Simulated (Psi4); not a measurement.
# Run report: CH3, single-point calculation

System: CH3, multiplicity 2.
Method: PBE0/def2-SVP, UKS, dispersion D4 (Psi4 1.11).

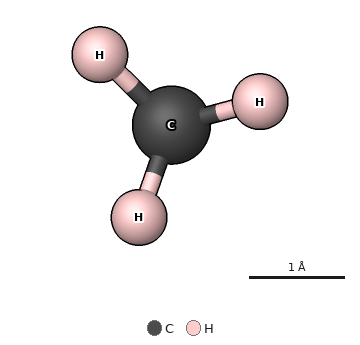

Fig. 1: The input geometry (ball-and-stick view, seen on its broad side). Bond lengths as drawn: C–H 1.09 Å.

The input (job.in):
```
memory 1600 mb

molecule system {
  0 2
  C     -0.670900     1.320200    -1.081500
  H      0.039700     1.575000    -1.872100
  H     -0.900200     2.226000    -0.517500
  H     -1.591200     0.976800    -1.562100
  units angstrom
  symmetry c1
}

set globals {
  basis def2-SVP
  reference uks
}

energy("pbe0-d4")
```

Machine: 1 thread of Intel Xeon @ 2.50GHz (Skylake/Cascade Lake), 160 GiB of memory available, shared host.

Launched with:
```bash
psi4 -i job.in -o job.out -n 1
```

Log:
```
Psi4 1.11 release

   => Loading Basis Set <=

    Name: DEF2-SVP
    Role: ORBITAL
    Keyword: BASIS

   => PBE0-D4(BJ,EEQ)ATM: Empirical Dispersion <=

        a1 =       0.400856
        a2 =       5.029288
       alp =      16.000000
        s6 =       1.000000
        s8 =       1.200655
        s9 =       1.000000
        ga =       3.000000
        gc =       2.000000
        wf =       6.000000

         ---------------------------------------------------------
                                   SCF
                              UKS Reference
                        1 Threads,   1525 MiB Core
         ---------------------------------------------------------

  ==> Geometry <==

    Molecular point group: c1
    Full point group: C1

    Geometry (in Angstrom), charge = 0, multiplicity = 2:

       Center              X                  Y                   Z               Mass
    ------------   -----------------  -----------------  -----------------  -----------------
         C            0.029449590478    -0.054820513299     0.047441344842    12.000000000000
         H            0.740049590478     0.199979486701    -0.743158655158     1.007825032230
         H           -0.199850409522     0.850979486701     0.611441344842     1.007825032230
         H           -0.890850409522    -0.398220513299    -0.433158655158     1.007825032230

  Running in c1 symmetry.

  Rotational constants: A =      8.71990  B =      8.64589  C =      5.34671 [cm^-1]
  Rotational constants: A = 261415.99618  B = 259197.32251  C = 160290.28164 [MHz]
  Nuclear repulsion =    9.614755617901693

  Charge       = 0
  Multiplicity = 2
  Electrons    = 9
  Nalpha       = 5
  Nbeta        = 4

  ==> Algorithm <==

  SCF Algorithm Type is DF.
  DIIS enabled.
  MOM disabled.
  Fractional occupation disabled.
  Guess Type is SAD.
  Energy threshold   = 1.00e-06
  Density threshold  = 1.00e-06
  Integral threshold = 1.00e-12

  ==> Primary Basis <==

  Basis Set: DEF2-SVP
    Blend: DEF2-SVP
    Number of shells: 15
    Number of basis functions: 29
    Number of Cartesian functions: 30
    Spherical Harmonics?: true
    Max angular momentum: 2

  ==> DFT Potential <==

   => LibXC <=

    Version 7.1.2

   => Composite Functional: PBE0-D4BJEEQATM <=

    PBE0-d4bjeeqatm Hyb-GGA Exchange-Correlation Functional

    Deriv               =              1
    GGA                 =           TRUE
    Meta                =          FALSE

    Exchange Hybrid     =           TRUE
    MP2 Hybrid          =          FALSE

   => Exchange Functionals <=

    0.7500   Perdew, Burke & Ernzerhof

   => Exact (HF) Exchange <=

    0.2500               HF

   => Correlation Functionals <=

    1.0000   Perdew, Burke & Ernzerhof

   => LibXC Density Thresholds  <==

    XC_HYB_GGA_XC_PBEH:  1.00E-15

   => Molecular Quadrature <=

    Radial Scheme          =       TREUTLER
    Pruning Scheme         =           NONE
    Nuclear Scheme         =       TREUTLER

    Blocking Scheme        =         OCTREE
    BS radius alpha        =              1
    Pruning alpha          =              1
    Radial Points          =             75
    Spherical Points       =            302
    Total Points           =          87840
    Total Blocks           =            703
    Max Points             =            255
    Max Functions          =             29
    Weights Tolerance      =       1.00E-15

   => Loading Basis Set <=

    Name: (DEF2-SVP AUX)
    Role: JKFIT
    Keyword: DF_BASIS_SCF

  ==> Integral Setup <==

  DFHelper Memory: AOs need 0.001 GiB; user supplied 1.044 GiB.
  SCF_SUBTYPE=INCORE selected. In-core MEM_DF algorithm will be used.
  Using in-core AOs.

  ==> MemDFJK: Density-Fitted J/K Matrices <==

    J tasked:                   Yes
    K tasked:                   Yes
    wK tasked:                   No
    Memory [MiB]:              1069
    Algorithm:                 Core
    Schwarz Cutoff:           1E-12
    Mask sparsity (%):       0.0000
    Fitting Condition:        1E-10

   => Auxiliary Basis Set <=

  Basis Set: (DEF2-SVP AUX)
    Blend: DEF2-UNIVERSAL-JKFIT
    Number of shells: 43
    Number of basis functions: 129
    Number of Cartesian functions: 149
    Spherical Harmonics?: true
    Max angular momentum: 4

  Cached 100.0% of DFT collocation blocks in 0.073 [GiB].

  Minimum eigenvalue in the overlap matrix is 1.7755013002E-02.
  Reciprocal condition number of the overlap matrix is 3.9785975470E-03.
    Using symmetric orthogonalization.

  ==> Pre-Iterations <==

  SCF Guess: Superposition of Atomic Densities via on-the-fly atomic UHF (no occupation information).

   -------------------------
    Irrep   Nso     Nmo
   -------------------------
     A         29      29
   -------------------------
    Total      29      29
   -------------------------

  ==> Iterations <==

                           Total Energy        Delta E     RMS |[F,P]|

   @DF-UKS iter SAD:   -39.29223068029303   -3.92922e+01   0.00000e+00
   @DF-UKS iter   1:   -39.65718033914376   -3.64950e-01   1.31493e-02 ADIIS/DIIS
   @DF-UKS iter   2:   -39.67199611405109   -1.48158e-02   1.17694e-02 ADIIS/DIIS
   @DF-UKS iter   3:   -39.74096075271617   -6.89646e-02   4.66158e-04 ADIIS/DIIS
   @DF-UKS iter   4:   -39.74108974397585   -1.28991e-04   1.24825e-04 ADIIS/DIIS
   @DF-UKS iter   5:   -39.74110089584396   -1.11519e-05   3.16911e-05 DIIS
   @DF-UKS iter   6:   -39.74110246419686   -1.56835e-06   6.95656e-06 DIIS
   @DF-UKS iter   7:   -39.74110253617506   -7.19782e-08   6.78333e-07 DIIS
  Energy and wave function converged.

  ==> Post-Iterations <==

   Electrons on quadrature grid:
      Nalpha   =    5.0000023170 ; deviation = 2.317e-06
      Nbeta    =    4.0000006104 ; deviation = 6.104e-07
      Ntotal   =    9.0000029274 ; deviation = 2.927e-06

   @Spin Contamination Metric:   3.005771110E-03
   @S^2 Expected:                7.500000000E-01
   @S^2 Observed:                7.530057711E-01
   @S   Expected:                5.000000000E-01
   @S   Observed:                5.000000000E-01

    Orbital Energies [Eh]
    ---------------------

    Alpha Occupied:

       1A    -10.253365     2A     -0.704776     3A     -0.415334
       4A     -0.413336     5A     -0.283388

    Alpha Virtual:

       6A      0.091568     7A      0.150147     8A      0.150693
       9A      0.432780    10A      0.434457    11A      0.472691
      12A      0.617375    13A      0.663715    14A      0.689805
      15A      0.691035    16A      1.146576    17A      1.149899
      18A      1.514032    19A      1.543708    20A      1.676805
      21A      1.680165    22A      1.931223    23A      1.935810
      24A      2.189749    25A      2.423808    26A      2.426480
      27A      2.680469    28A      2.916668    29A      2.919642

    Beta Occupied:

       1A    -10.235987     2A     -0.665899     3A     -0.402238
       4A     -0.400222

    Beta Virtual:

       5A     -0.067057     6A      0.099114     7A      0.161525
       8A      0.162018     9A      0.443825    10A      0.445772
      11A      0.562540    12A      0.641229    13A      0.680177
      14A      0.704815    15A      0.706088    16A      1.169668
      17A      1.173178    18A      1.542580    19A      1.565437
      20A      1.682131    21A      1.685441    22A      1.962807
      23A      1.967549    24A      2.236895    25A      2.454578
      26A      2.457167    27A      2.700632    28A      2.938197
      29A      2.941097

    Final Occupation by Irrep:
              A
    DOCC [     4 ]
    SOCC [     1 ]
    NA   [     5 ]
    NB   [     4 ]

  @DF-UKS Final Energy:   -39.74110253617506

   => Energetics <=

    Nuclear Repulsion Energy =              9.6147556179016931
    One-Electron Energy =                 -71.4515172710289050
    Two-Electron Energy =                  26.9706867248982682
    DFT Exchange-Correlation Energy =      -4.8745445697331595
    Empirical Dispersion Energy =          -0.0004830382129563
    VV10 Nonlocal Energy =                  0.0000000000000000
    Total Energy =                        -39.7411025361750561

  UHF NO Occupations:
  HONO-2 :    3  A 1.9995666
  HONO-1 :    4  A 1.9993545
  HONO-0 :    5  A 1.0000000
  LUNO+0 :    6  A 0.0006455
  LUNO+1 :    7  A 0.0004334
  LUNO+2 :    8  A 0.0004242
  LUNO+3 :    9  A 0.0000002

Computation Completed

Properties will be evaluated at   0.000000,   0.000000,   0.000000 [a0]

Properties computed using the SCF density matrix

 Multipole Moments:

 ------------------------------------------------------------------------------------
     Multipole            Electronic (a.u.)      Nuclear  (a.u.)        Total (a.u.)
 ------------------------------------------------------------------------------------

 L = 1.  Multiply by 2.5417464519 to convert [e a0] to [Debye]
 Dipole X            :          0.2281885           -0.3287248           -0.1005363
 Dipole Y            :         -0.4230175            0.6119224            0.1889049
 Dipole Z            :          0.3681948           -0.5295540           -0.1613591
 Magnitude           :                                                    0.2680100

 ------------------------------------------------------------------------------------

	total time  =          4 seconds =       0.07 minutes

    Psi4 run time: 0:00:04.47
```

Key numbers:

```json
{"quantity": "outcome", "value": "converged"}
{"quantity": "total energy", "value": "−39.741103 hartree"}
{"quantity": "dispersion energy", "value": "−0.000483 hartree"}
{"quantity": "basis functions", "value": "29"}
{"quantity": "⟨S²⟩", "value": "0.753"}
{"quantity": "dipole moment", "value": "0.68 D"}
{"quantity": "wall time", "value": "6 s"}
{"quantity": "peak memory", "value": "0.28 GiB"}
```
